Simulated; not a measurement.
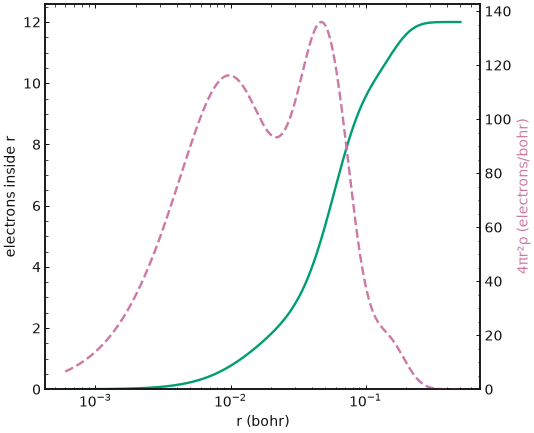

System: Po⁷²⁺ (Z = 84, 12 electrons), configuration [Ne] 3s2. Level of theory: scalar-relativistic Kohn-Sham, LDA (Slater exchange, Perdew-Wang correlation), spin-polarised, spherical densities, finite nucleus. Computed with the in-house radial solver.

The plot shows the number of electrons inside radius r (solid) and the radial density 4πr²ρ (dashed).

### What does the plot show?

The count levels off at 12 electrons. Half of them lie within 0.0551 bohr, 90 % within 0.147 bohr and 99 % within 0.244 bohr. The radial density has a minimum at 0.0217 bohr, where the count stands at 2.0; this parts the shells that the density resolves.

Run time: the run behind this took 0.16 s of wall time on one thread (processor not recorded).
